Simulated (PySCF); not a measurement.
**H$_{3}$O$_{4}$P (SMILES O=P(O)(O)O): density, localisation and related maps**

The calculation's input:

```
{"job": {"kind": "nmr", "xc": "PBE0", "basis": "pcSseg-2"}, "charge": 0, "multiplicity": 1}
O      0.004014    -0.992688    -1.481290
P      0.044832    -0.111112    -0.306050
O      1.398482    -0.063560     0.558894
O     -1.044034    -0.450356     0.840744
O     -0.168001     1.439989    -0.637310
H      1.831242    -0.926262     0.588557
H     -1.822059    -0.865822     0.447000
H     -0.115351     2.008472     0.141180
```

Command:

```sh
OMP_NUM_THREADS=1 python cluster_run.py task.json out
```

Geometry: PBE0-D3(BJ)/def2-SVP.

Level of theory: PySCF 2.14.0, PBE0/pcSseg-2, SCF density, gas phase, non-relativistic.

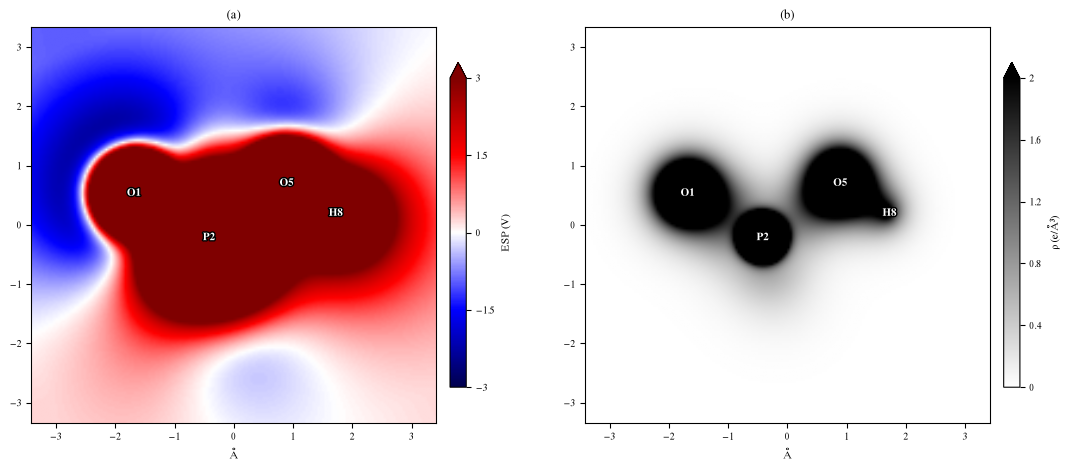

Figure 1. (a) electrostatic potential; (b) total electron density on the plane of atoms P2, O5 and H8.

What do the fields say about this system?

Answer. Atoms in the plane: O, P and H. P–O (1.47 Å): ρ is about 2 e/Å³ halfway. O–H (0.97 Å): ρ is about 3.8 e/Å³ halfway. P–O (1.60 Å): ρ is about 1.5 e/Å³ halfway. In this plane, outside the dense part of the molecule, the potential is most negative (−2.3 V) near O1.

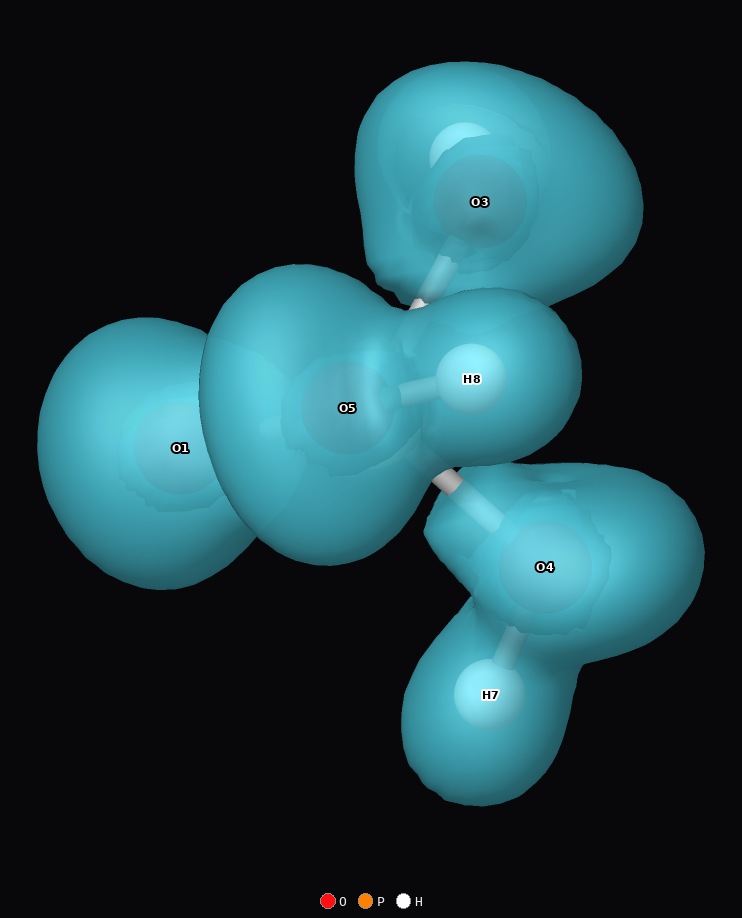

Figure 2. Isosurface of the electron localisation function at 0.75 (cyan), seen at an oblique angle. Core shells and regions of very low density are left out.

Describe the localisation domains.

Answer. The surface consists of one region on O in which the atom's valence shell and bonds are merged and three joined regions spread over several atoms (H, O), in which their bonds and any lone pairs are merged.


P–O (1.47 Å): the ELF peaks at about 0.80 between the atoms; a short, strongly polar bond. O–H (0.97 Å): the ELF climbs to about 1 towards the hydrogen, as it does in any bond to H; an ordinary covalent bond to hydrogen.

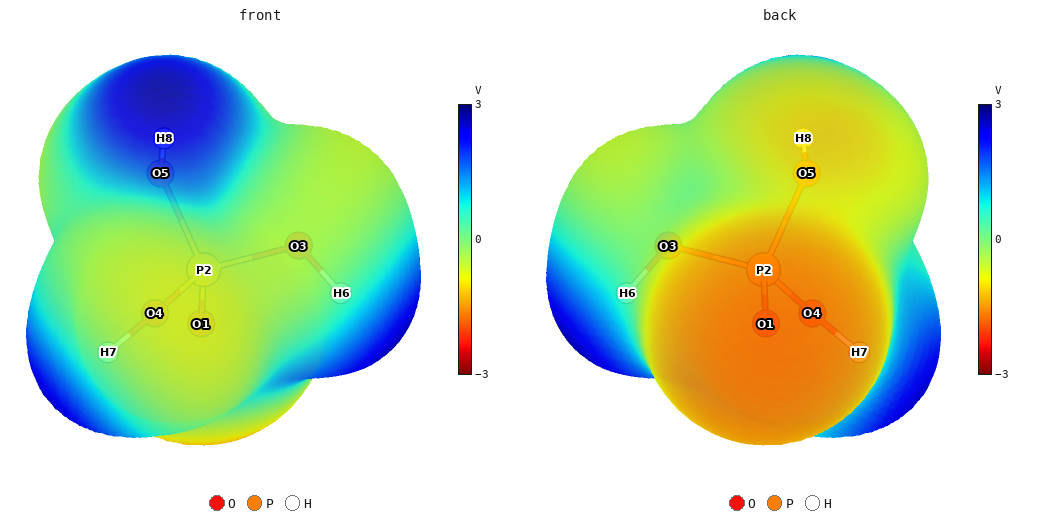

Figure 3. The molecular electrostatic potential painted on the density surface at 0.001 e/bohr³, seen from the front and from behind; the colour scale runs from red (negative) to blue (positive).

Describe the electrostatic potential map.

Answer. The most negative region (about −1.8 V) lies over O1, the most positive (about +2.6 V) over H6 and H8. O1 is a likely acceptor of a hydrogen bond.

What dipole moment does the calculation give?

Answer. Its dipole moment is 2.98 D.

Cost: the PBE0/pcSseg-2 NMR shielding run behind this (8 atoms in its input) took 45 s of wall time on one thread of Arm Neoverse N1, with a peak memory of 0.81 GiB. The host was shared with other jobs.
